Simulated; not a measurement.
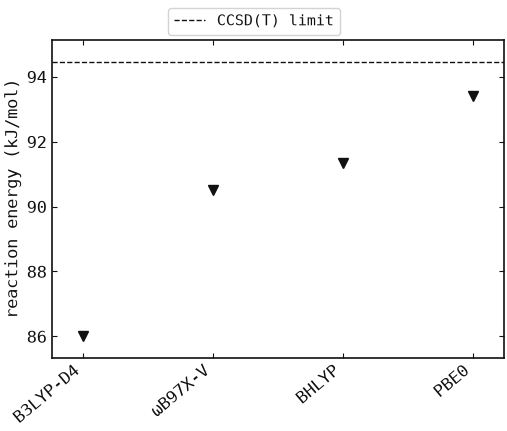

Electronic reaction energy of CH₅AlSe (C[Se][AlH2]) + AsH₃ ([AsH3]) → CH₅AsSe (C[Se][AsH2]) + AlH₃ ([AlH3]) (SMILES in brackets) at several levels (functionals in def2-TZVPP unless a basis is named), isolated molecules at PBE0-D4 triple-zeta geometries, minima by their frequencies, no zero-point or thermal terms. The line is frozen-core CCSD(T) at the basis limit (MP2 extrapolated from triple and quadruple zeta, plus CCSD(T) less MP2 in a smaller set). No dispersion term is added to BHLYP and PBE0.

Q: What range do the values span, the line included?

A: From 86.0 kJ/mol (B3LYP-D4) to 94.5 kJ/mol (CCSD(T) limit).

Q: Give the values.

A:
```tsv
level	kJ/mol	less CCSD(T) limit
B3LYP-D4	86.0	−8.4
ωB97X-V	90.5	−4.0
BHLYP	91.4	−3.1
PBE0	93.4	−1.1
CCSD(T) limit	94.5	0.0
```

Note: no scalar relativity up to krypton; outer-core shells are correlated without core-valence functions, which makes the correlated values less sure.
